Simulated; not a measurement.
**Chromium, diamond under r²SCAN: ground state and equation of state**

What does r²SCAN give for chromium in the diamond structure? We relax it, solve it on a dense k-mesh, switch on spin-orbit coupling, then scale the cell to 7 volumes from 88 to 112 % of the relaxed one and try a fit of the equation of state. The start is ferromagnetic. The k-meshes are 11×11×11 for the relaxation; 18×18×18 for the dense run; 11×11×11 for spin-orbit coupling; 12×12×12 for the volumes.

This is Cr in the diamond structure; at room conditions it is bcc.

Program: an electronic-structure code. Level of theory: DFT r2SCAN, plane waves (500 eV) with PAW, scalar-relativistic; PAW files made under PBE, frozen cores solved again for the functional. These are calculated values, not measurements.

## (1) Starting point

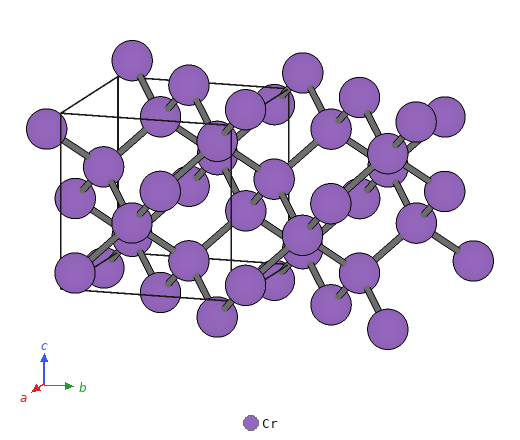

The structure, seen slightly off an axis (chromium purple). 1×2×1 conventional cells are drawn; the run uses a primitive one. Any atoms on the faces are drawn again on the opposite ones, and bonded neighbours outside are added.

Coordinates:

```cif
data_structure
_symmetry_space_group_name_H-M 'P 1'
_symmetry_Int_Tables_number 1
_cell_length_a 3.5776
_cell_length_b 3.5776
_cell_length_c 3.5776
_cell_angle_alpha 60.000
_cell_angle_beta 60.000
_cell_angle_gamma 60.000
_cell_volume 32.38
loop_
_atom_site_label
_atom_site_type_symbol
_atom_site_fract_x
_atom_site_fract_y
_atom_site_fract_z
_atom_site_occupancy
Cr1 Cr 0.12500 0.12500 0.12500 1
Cr2 Cr 0.87500 0.87500 0.87500 1
```

Starting moments (μB): +1.5 ×2.

## (2) Relaxing cell and atoms

Contents of input.yaml:

```yaml
crystal:
  lattice:
    - [0.0, 2.5297724266, 2.5297724266]
    - [2.5297724266, 0.0, 2.5297724266]
    - [2.5297724266, 2.5297724266, 0.0]
  atoms:
    - { symbol: Cr, position: [0.125, 0.125, 0.125], spin: 1.5 }
    - { symbol: Cr, position: [0.875, 0.875, 0.875], spin: 1.5 }
hamiltonian:
  xc: r2scan
  pseudopotentials:
    kind: paw
    paw:
      Cr: "pseudopotentials/Cr.paw"
basis:
  ecutwfc: 500
  fft_grid_basis: typed
kpoints:
  mp_grid: { grid: [11, 11, 11], shift: [0, 0, 0] }
magnetization:
  spin_polarized: true
scf:
  occupations: { method: fermi_dirac, width: 0.05 }
relax:
  max_steps: 60
  f_tol: 0.01
  cell: {}
output:
  write_density: true
  write_potential: true
  elf: true
  volumetric_format: npy
```

Command:

```console
$ dft run input.yaml --threads 1 --pin off --max-ram 3584MiB --backend cpu --events-out ev --progress --plain --runs-dir out
```

Log, cut to the lines that bear on the results:

```text
[...]
Pseudopotentials: kind: paw
Pseudopotential: Cr, paw, valence charge 14, recommended cutoff 500 eV (meta_gga), <dir>
Functional definition: r2SCAN
[...]
Crystal: 2 atoms, lattice volume = 32.380 Å³
Basis set: ecut = 500 eV, 869 PW (Γ), exchange–correlation on 108×108×108 points (64 copies of the dense FFT grid, shifted against one another)
Bands: 20, of which v1, the nominal top of the filled ones, is band 14 counted from 1 (13 counted from 0)
Symmetry: 48 space group operations
Space group: Fd-3m (ITA 227), of the structure as read, at distance tolerance 3.2e-5 Å
Magnetic group: BNS 227.128 (UNI 1630), of the structure as read, at distance tolerance 3.2e-5 Å
k-points: 56 of 1331
[...]
Starting moments: Σ|m| = 3 μB on 2 of 2 sites
[...]
SCF iter   1: F=—  HF=-6761.718670 eV  |F-HF|=—  |Δ(HF+E_count)|=         —  Δρ=7.68e-2 (↑7.68e-2 ↓4.55e-2)  dr2=4.00e0  dr2_τ=1.54e-2  dr2_m=9.82e-2  M=2.518 μB ∫|m|=2.518 μB  β_m=1.00  ethr=3.10e-3  ⟨swp⟩=3.0  Hψ=8278  notcnv=0
[...]
spin=Collinear: Kerker preconditioning applied to the charge; magnetization (m = ρ↑ − ρ↓) channel mixes plain (no charge-response kernel on spin).
[...]
relax step   1: F+E_penalty+E_count = -6760.20934874 eV  Δ(F+E_penalty+E_count) = +0.000e0 eV  max|allowed force component| = 5.551e-17 eV/Å  Δτ_max = 0.0000 Å  P = +0.225 GPa  Ω = 32.380 Å³  (19 SCF iters, dr2 threshold 1.00e-7 eV, accepted)
[...]
WARN: an SCF from antiferromagnetic starting moments (-2.00, 2.00 Bohr magnetons, atom by atom) was not made, by what the run has read of turns of its moments that order reads lower: the deck asks for what bars it, or types moments that do (magnetization.spin_polarized, in the input [...]
Stability not checked: this state was not tested for a lower state beside it, because the mixer in use, unlike msr1, does not test its closes by its own steps (another_mixer; see scf.mixing.algorithm and scf.lower_state_search)
Magnetization: 1.5666 μB (14.7833 up, 13.2167 down)
Absolute magnetization: 1.5666 μB (∫|ρ↑−ρ↓|, with the PAW one-centre terms)
Spin contamination: 0.0040 ħ² per cell (⟨S²⟩ above its minimum at these occupations)
Per-site moments (μB) at R_I (Å): [(0.5796599713823885, 0.9043688214752068), (0.579659971382388, 0.9043688214752068)]
Free energy (F): -6760.209385 eV
[...]
E sigma→0 (E₀):  -6760.195026 eV
Entropy (-TS):   -0.028719 eV (-14.359 meV/atom)
Fermi energy:    12.390679 eV
[...]
--- Forces (eV/Å), atoms counted from 1 ---
  atom   1  Cr     0.00000000    -0.00000000    -0.00000000
  atom   2  Cr    -0.00000000     0.00000000     0.00000000
[...]
--- Stress (GPa, compression-positive) ---
        0.001115       0.000000       0.000000
        0.000000       0.001115       0.000000
        0.000000       0.000000       0.001115
  P = ⅓ Tr σ = 0.0011 GPa (0.011 kbar)
--- Band table (eV; the first three rows and the last of 112) ---
[... band rows left out ...]
[...]
--- Relaxed structure (3 steps of the walk, 3 accepted, 1 SCFs on fresh bases) ---
  F+E_penalty+E_count = -6760.20938520 eV   max|allowed force component| = 5.921e-16 eV/Å   (the final SCF, on the basis selected at the relaxed cell)
  cell:  # Å, volume = 32.4491 Å³
    - [-2.1018409635694315e-34, 2.531576157698984, 2.531576157698984]
    - [2.531576157698984, -1.0827665569903128e-33, 2.531576157698984]
    - [2.531576157698984, 2.531576157698984, -1.7196880611022612e-34]
  atoms:
    - { symbol: Cr, position: [0.12499999999999999, 0.12499999999999999, 0.12499999999999999] }
    - { symbol: Cr, position: [0.8749999999999998, 0.8749999999999998, 0.8749999999999998] }
```

Caution: the run may have ended on a state that is not the lowest.

Run time: 75 s. Hardware: 1 thread of Intel Xeon Platinum 8259CL at 2.50GHz (Skylake/Cascade Lake), shared host; peak memory 0.59 GiB.

Relaxation path:

```
step  energy change (meV/atom)  largest force (eV/Å)  pressure (GPa)  volume (Å³/atom)
   1                      0.00                0.0000            0.23            16.190
   2                     -0.01                0.0000            0.11            16.208
   3                      0.00                0.0000            0.00            16.225
   4                     -0.02                0.0000            0.00            16.225
```

Steps that repeat a cell are solved on a basis chosen anew, so their changes of energy are no gain of the relaxation.

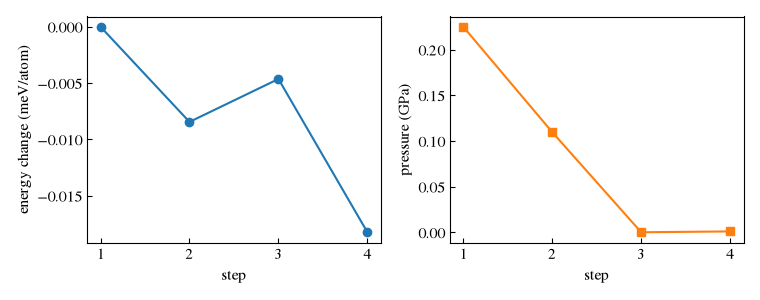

Energy and pressure over the accepted steps.

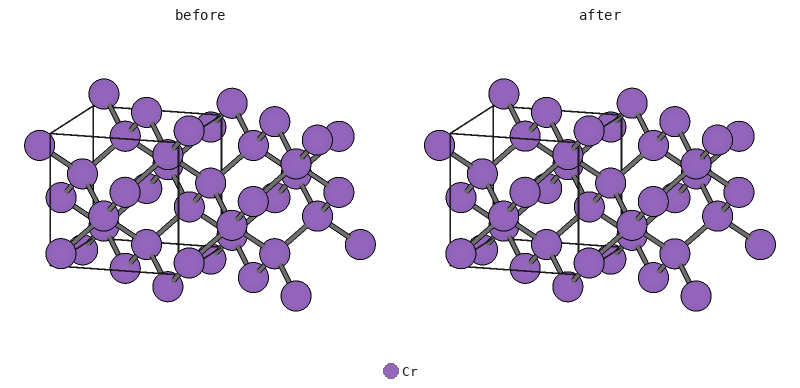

Start and end of the relaxation side by side. The cells drawn are those of the first picture.

Changes in the cell that was computed:

|  | before | after | change |
| --- | --- | --- | --- |
| a (Å) | 3.578 | 3.580 | +0.1 % |
| b (Å) | 3.578 | 3.580 | +0.1 % |
| c (Å) | 3.578 | 3.580 | +0.1 % |
| volume (Å³/atom) | 16.190 | 16.225 | +0.2 % |
| shortest distance (Å) | 2.191 | 2.192 | +0.1 % |
| space group (spins left aside) | Fd-3m | Fd-3m | same |

## (3) Single point on a dense mesh

Contents of input.yaml:

```yaml
crystal:
  lattice:
    - [0.0, 2.5315761577, 2.5315761577]
    - [2.5315761577, 0.0, 2.5315761577]
    - [2.5315761577, 2.5315761577, 0.0]
  atoms:
    - { symbol: Cr, position: [0.125, 0.125, 0.125], spin: 0.58 }
    - { symbol: Cr, position: [0.875, 0.875, 0.875], spin: 0.58 }
hamiltonian:
  xc: r2scan
  pseudopotentials:
    kind: paw
    paw:
      Cr: "pseudopotentials/Cr.paw"
basis:
  ecutwfc: 500
  fft_grid_basis: typed
kpoints:
  mp_grid: { grid: [18, 18, 18], shift: [0, 0, 0] }
magnetization:
  spin_polarized: true
scf:
  occupations: { method: fermi_dirac, width: 0.05 }
```

Command:

```console
$ dft run input.yaml --threads 1 --pin off --max-ram 3584MiB --backend cpu --events-out ev --progress --plain --runs-dir out
```

Log, cut to the lines that bear on the results:

```text
[...]
[... 3 set-up lines as earlier in the session ...]
[...]
Crystal: 2 atoms, lattice volume = 32.449 Å³
Basis set: ecut = 500 eV, 869 PW (Γ), exchange–correlation on 108×108×108 points (64 copies of the dense FFT grid, shifted against one another)
Bands: 19, of which v1, the nominal top of the filled ones, is band 14 counted from 1 (13 counted from 0)
[... 2 set-up lines as earlier in the session ...]
Magnetic group: BNS 227.128 (UNI 1630), of the structure as read, at distance tolerance 3.2e-5 Å
k-points: 195 of 5832
[...]
Starting moments: Σ|m| = 1.16 μB on 2 of 2 sites
[...]
SCF iter   1: F=—  HF=-6761.921229 eV  |F-HF|=—  |Δ(HF+E_count)|=         —  Δρ=6.51e-2 (↑6.51e-2 ↓5.86e-2)  dr2=4.02e0  dr2_τ=1.43e-2  dr2_m=7.68e-3  M=1.136 μB ∫|m|=1.136 μB  β_m=1.00  ethr=3.10e-3  ⟨swp⟩=3.0  Hψ=27534  notcnv=0
[...]
WARN: the starting moments were not kept: 1 of 2 ended reversed and 1 kept their direction, counting a site from 0.1 of the cell's largest site moment. The largest reversed, site 0 (counted from 0, in the order of the report's site_moments_mub), started with +0.58 μB and closes at -2.6e0 [...]
SCF converged after 2 iterations
Magnetization: 0.0000 μB (14.0000 up, 14.0000 down)
Absolute magnetization: 5.9621 μB (∫|ρ↑−ρ↓|, with the PAW one-centre terms)
Spin contamination: 2.5671 ħ² per cell (⟨S²⟩ above its minimum at these occupations)
Per-site moments (μB) at R_I (Å): [(-2.6240747593107763, 0.9043688214755701), (2.62408175711269, 0.9043688214755701)]
Free energy (F): -6761.354248 eV
[...]
E sigma→0 (E₀):  -6761.350364 eV
Entropy (-TS):   -0.007769 eV (-3.884 meV/atom)
Fermi energy:    12.822690 eV
[...]
--- Band table (eV; the first three rows and the last of 390) ---
  k-point 0 ↑: bands = ["-62.2738", "-58.3866", "-32.5568", "-32.5568", "-32.5568", "-28.6167", "-28.6167", "-28.6167", "6.4446", "10.8690", "10.8690", "11.0965", "11.0965", "11.0965", "14.8521", "14.8521", "14.8521", "17.0657", "17.0657"]
[...]
```

It took 6.2 min on 1 thread of Intel Xeon Platinum 8259CL at 2.50GHz (Skylake/Cascade Lake), shared host; peak memory 1.2 GiB.

## (4) Spin-orbit coupling switched on

Contents of input.yaml:

```yaml
crystal:
  lattice:
    - [0.0, 2.5315761577, 2.5315761577]
    - [2.5315761577, 0.0, 2.5315761577]
    - [2.5315761577, 2.5315761577, 0.0]
  atoms:
    - { symbol: Cr, position: [0.125, 0.125, 0.125], spin: -2.624, spin_axis: [0, 0, 1] }
    - { symbol: Cr, position: [0.875, 0.875, 0.875], spin: 2.624, spin_axis: [0, 0, 1] }
hamiltonian:
  xc: r2scan
  pseudopotentials:
    kind: paw_fr
    paw:
      Cr: "pseudopotentials/Cr.paw"
basis:
  ecutwfc: 500
  fft_grid_basis: typed
kpoints:
  mp_grid: { grid: [11, 11, 11], shift: [0, 0, 0] }
magnetization:
  noncollinear: true
  spin_orbit: true
scf:
  occupations: { method: fermi_dirac, width: 0.05 }
output:
  write_density: true
  write_potential: true
  elf: true
  volumetric_format: npy
```

Command:

```console
$ dft run input.yaml --threads 1 --pin off --max-ram 3584MiB --backend cpu --events-out ev --progress --plain --runs-dir out
```

Log, cut to the lines that bear on the results:

```text
[...]
Pseudopotentials: kind: paw_fr
Pseudopotential: Cr, paw_fr, valence charge 14, recommended cutoff 500 eV (meta_gga), <dir>
[... 1 set-up line as earlier in the session ...]
[...]
Crystal: 2 atoms, lattice volume = 32.449 Å³
Basis set: ecut = 500 eV, 869 PW (Γ), exchange–correlation on 108×108×108 points (64 copies of the dense FFT grid, shifted against one another)
Bands: 36, of which v1, the nominal top of the filled ones, is band 28 counted from 1 (27 counted from 0)
Symmetry: 8 space group operations + 8 with time reversal
Magnetic group: BNS 141.556 (UNI 1216), of the structure as read, at distance tolerance 3.2e-5 Å
k-points: 201 of 1331
Projection manifold: j_resolved (fully-relativistic pseudo-atomic orbitals)
[...]
Starting moments: Σ|m| = 5.248 μB on 2 of 2 sites
[...]
SCF iter  15: F=-6759.349139 eV  HF=-6759.349139 eV  |F-HF|=8.96e-9  |Δ(HF+E_count)|=   2.62e-7  Δρ=6.85e-6  dr2=1.16e-8  dr2_τ=1.23e-10  dr2_m=4.16e-10  ethr=2.34e-10  |M|=6.56e-16 ∫|m|=5.95e0 μB  |m|>n=0.0e0 m-floor=0.0e0 τ_xc=1.2e-3  ⟨swp⟩=2.0  Hψ=13734  notcnv=0
[...]
SCF converged after 15 iterations
Stability not checked: this state was not tested for a lower state beside it, because the mixer in use, unlike msr1, does not test its closes by its own steps (another_mixer; see scf.mixing.algorithm and scf.lower_state_search)
Magnetization: |M| = 0.0000 μB,  M = (+0.0000, +0.0000, -0.0000) μB
Absolute magnetization: 5.9530 μB (∫|m|, with the PAW one-centre terms)
  site 0: m = (+0.0000, -0.0000, -2.6194) μB, |m| = 2.6194 μB  (R = 0.90 Å)
  site 1: m = (+0.0000, +0.0000, +2.6194) μB, |m| = 2.6194 μB  (R = 0.90 Å)
Free energy (F): -6759.349139 eV
[...]
E sigma→0 (E₀):  -6759.344454 eV
Entropy (-TS):   -0.009370 eV (-4.685 meV/atom)
Fermi energy:    12.833625 eV
[...]
--- Band table (eV; the first three rows and the last of 201) ---
[...]
```

It took 4.6 min on 1 thread of Intel Xeon Platinum 8259CL at 2.50GHz (Skylake/Cascade Lake), shared host; peak memory 0.97 GiB.

Side by side:

```
                          scalar-relativistic      with spin-orbit coupling
         k-mesh                      18×18×18                      11×11×11
gap on the mesh  none (levels filled in part)  none (levels filled in part)
 magnetic state             antiferromagnetic             antiferromagnetic
```

The meshes differ, so small differences between the columns need not come from spin-orbit coupling.

Axes a, b and c in the maps are those of this run's conventional cell (a, b, c = 5.063, 5.063, 5.063 Å).

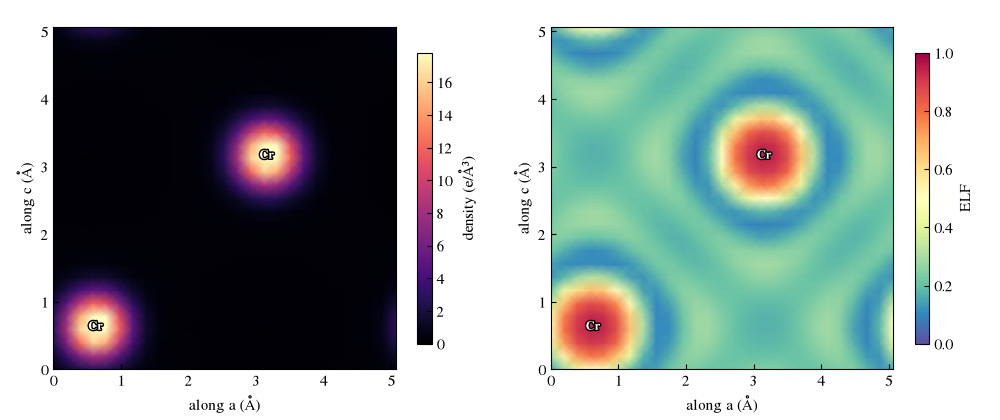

Density (left) and ELF (right) in a lattice plane of the grid's cell (edges 5.06 and 5.06 Å, at 0.125 of the third edge), which holds Cr. Only atoms in the plane are labelled; the density scale stops at 17.80 e/Å³. Both are smooth fields of the valence electrons: close to the nuclei they are not physical.

## (5) At 88 % of the relaxed volume

Contents of input.yaml:

```yaml
crystal:
  lattice:
    - [0.0, 2.4259688543, 2.4259688543]
    - [2.4259688543, 0.0, 2.4259688543]
    - [2.4259688543, 2.4259688543, 0.0]
  atoms:
    - { symbol: Cr, position: [0.125, 0.125, 0.125], spin: -2.624 }
    - { symbol: Cr, position: [0.875, 0.875, 0.875], spin: 2.624 }
hamiltonian:
  xc: r2scan
  pseudopotentials:
    kind: paw
    paw:
      Cr: "pseudopotentials/Cr.paw"
basis:
  ecutwfc: 500
  fft_grid_basis: typed
kpoints:
  mp_grid: { grid: [12, 12, 12], shift: [0, 0, 0] }
magnetization:
  spin_polarized: true
scf:
  occupations: { method: fermi_dirac, width: 0.05 }
  lower_state_search: "off"
output:
  stress: true
```

Command:

```console
$ dft run input.yaml --threads 1 --pin off --max-ram 3584MiB --backend cpu --events-out ev --progress --plain --runs-dir out
```

Log, cut to the lines that bear on the results:

```text
[...]
[... 3 set-up lines as earlier in the session ...]
[...]
Crystal: 2 atoms, lattice volume = 28.555 Å³
Basis set: ecut = 500 eV, 725 PW (Γ), exchange–correlation on 108×108×108 points (64 copies of the dense FFT grid, shifted against one another)
Bands: 21, of which v1, the nominal top of the filled ones, is band 14 counted from 1 (13 counted from 0)
Symmetry: 24 space group operations
Space group: F-43m (ITA 216), of the structure as read, at distance tolerance 3.1e-5 Å
Magnetic group: BNS 227.130 (UNI 1632), of the structure as read, at distance tolerance 3.1e-5 Å
k-points: 72 of 1728 (time reversal used)
[...]
Starting moments: Σ|m| = 5.248 μB on 2 of 2 sites
Starting magnetic order: antiferromagnet; an inversion exchanges its spin sublattices: spin-degenerate at every k-point
[...]
this state was not tested for a lower state beside it, because the mixer in use, unlike msr1, does not test its closes by its own steps (another_mixer; see scf.mixing.algorithm and scf.lower_state_search)
SCF converged after 16 iterations
Magnetization: -0.0000 μB (14.0000 up, 14.0000 down)
Absolute magnetization: 5.1679 μB (∫|ρ↑−ρ↓|, with the PAW one-centre terms)
Spin contamination: 2.0739 ħ² per cell (⟨S²⟩ above its minimum at these occupations)
Per-site moments (μB) at R_I (Å): [(-2.25549261555851, 0.866642145853122), (2.2554925766732214, 0.866642145853122)]
Free energy (F): -6760.772902 eV
[...]
E sigma→0 (E₀):  -6760.767845 eV
Entropy (-TS):   -0.010115 eV (-5.058 meV/atom)
Fermi energy:    15.119898 eV
[...]
--- Stress (GPa, compression-positive) ---
       32.199909       0.000000       0.000000
        0.000000      32.199909      -0.000000
        0.000000      -0.000000      32.199909
  P = ⅓ Tr σ = 32.1999 GPa (321.999 kbar)
```

It took 35 s on 1 thread of Intel Xeon Platinum 8259CL at 2.50GHz (Skylake/Cascade Lake), shared host; peak memory 0.61 GiB.

## (6) At 92 % of the relaxed volume

Edit input.yaml of step 5 so:

```diff
@@ -2,5 +2,5 @@
   lattice:
-    - [0.0, 2.4259688543, 2.4259688543]
-    - [2.4259688543, 0.0, 2.4259688543]
-    - [2.4259688543, 2.4259688543, 0.0]
+    - [0.0, 2.4621826837, 2.4621826837]
+    - [2.4621826837, 0.0, 2.4621826837]
+    - [2.4621826837, 2.4621826837, 0.0]
   atoms:
```

Command:

```console
$ dft run input.yaml --threads 1 --pin off --max-ram 3584MiB --backend cpu --events-out ev --progress --plain --runs-dir out
```

Log, cut to the lines that bear on the results:

```text
[...]
[... 3 set-up lines as earlier in the session ...]
[...]
Crystal: 2 atoms, lattice volume = 29.853 Å³
Basis set: ecut = 500 eV, 749 PW (Γ), exchange–correlation on 108×108×108 points (64 copies of the dense FFT grid, shifted against one another)
Bands: 21, of which v1, the nominal top of the filled ones, is band 14 counted from 1 (13 counted from 0)
[... 2 set-up lines as earlier in the session ...]
Magnetic group: BNS 227.130 (UNI 1632), of the structure as read, at distance tolerance 3.1e-5 Å
k-points: 72 of 1728 (time reversal used)
[...]
Starting moments: Σ|m| = 5.248 μB on 2 of 2 sites
Starting magnetic order: antiferromagnet; an inversion exchanges its spin sublattices: spin-degenerate at every k-point
[...]
this state was not tested for a lower state beside it, because the mixer in use, unlike msr1, does not test its closes by its own steps (another_mixer; see scf.mixing.algorithm and scf.lower_state_search)
SCF converged after 16 iterations
Magnetization: 0.0000 μB (14.0000 up, 14.0000 down)
Absolute magnetization: 5.4619 μB (∫|ρ↑−ρ↓|, with the PAW one-centre terms)
Spin contamination: 2.2542 ħ² per cell (⟨S²⟩ above its minimum at these occupations)
Per-site moments (μB) at R_I (Å): [(-2.3906567130061993, 0.8795790105474676), (2.3906567218210806, 0.8795790105474676)]
Free energy (F): -6761.008589 eV
[...]
E sigma→0 (E₀):  -6761.004184 eV
Entropy (-TS):   -0.008808 eV (-4.404 meV/atom)
Fermi energy:    14.296380 eV
[...]
--- Stress (GPa, compression-positive) ---
       26.180941      -0.000000       0.000000
       -0.000000      26.180941      -0.000000
        0.000000      -0.000000      26.180941
  P = ⅓ Tr σ = 26.1809 GPa (261.809 kbar)
```

Run time: 37 s. Hardware: 1 thread of Intel Xeon Platinum 8259CL at 2.50GHz (Skylake/Cascade Lake), shared host; peak memory 0.61 GiB.

## (7) At 96 % of the relaxed volume

Edit input.yaml of step 6 so:

```diff
@@ -2,5 +2,5 @@
   lattice:
-    - [0.0, 2.4621826837, 2.4621826837]
-    - [2.4621826837, 0.0, 2.4621826837]
-    - [2.4621826837, 2.4621826837, 0.0]
+    - [0.0, 2.4973614749, 2.4973614749]
+    - [2.4973614749, 0.0, 2.4973614749]
+    - [2.4973614749, 2.4973614749, 0.0]
   atoms:
```

Command:

```console
$ dft run input.yaml --threads 1 --pin off --max-ram 3584MiB --backend cpu --events-out ev --progress --plain --runs-dir out
```

Log, cut to the lines that bear on the results:

```text
[...]
[... 3 set-up lines as earlier in the session ...]
[...]
Crystal: 2 atoms, lattice volume = 31.151 Å³
Basis set: ecut = 500 eV, 749 PW (Γ), exchange–correlation on 108×108×108 points (64 copies of the dense FFT grid, shifted against one another)
Bands: 21, of which v1, the nominal top of the filled ones, is band 14 counted from 1 (13 counted from 0)
[... 2 set-up lines as earlier in the session ...]
Magnetic group: BNS 227.130 (UNI 1632), of the structure as read, at distance tolerance 3.1e-5 Å
k-points: 72 of 1728 (time reversal used)
[...]
Starting moments: Σ|m| = 5.248 μB on 2 of 2 sites
Starting magnetic order: antiferromagnet; an inversion exchanges its spin sublattices: spin-degenerate at every k-point
[...]
this state was not tested for a lower state beside it, because the mixer in use, unlike msr1, does not test its closes by its own steps (another_mixer; see scf.mixing.algorithm and scf.lower_state_search)
SCF converged after 16 iterations
Magnetization: -0.0000 μB (14.0000 up, 14.0000 down)
Absolute magnetization: 5.7259 μB (∫|ρ↑−ρ↓|, with the PAW one-centre terms)
Spin contamination: 2.4200 ħ² per cell (⟨S²⟩ above its minimum at these occupations)
Per-site moments (μB) at R_I (Å): [(-2.513147094526878, 0.8921461228745892), (2.5131470089378776, 0.8921461228745892)]
Free energy (F): -6761.200013 eV
[...]
E sigma→0 (E₀):  -6761.196177 eV
Entropy (-TS):   -0.007672 eV (-3.836 meV/atom)
Fermi energy:    13.535176 eV
[...]
--- Stress (GPa, compression-positive) ---
       21.234112      -0.000000       0.000000
        0.000000      21.234112      -0.000000
        0.000000      -0.000000      21.234112
  P = ⅓ Tr σ = 21.2341 GPa (212.341 kbar)
```

Run time: 33 s. Hardware: 1 thread of Intel Xeon Platinum 8259CL at 2.50GHz (Skylake/Cascade Lake), shared host; peak memory 0.62 GiB.

(Continued in part 2 of 2.)
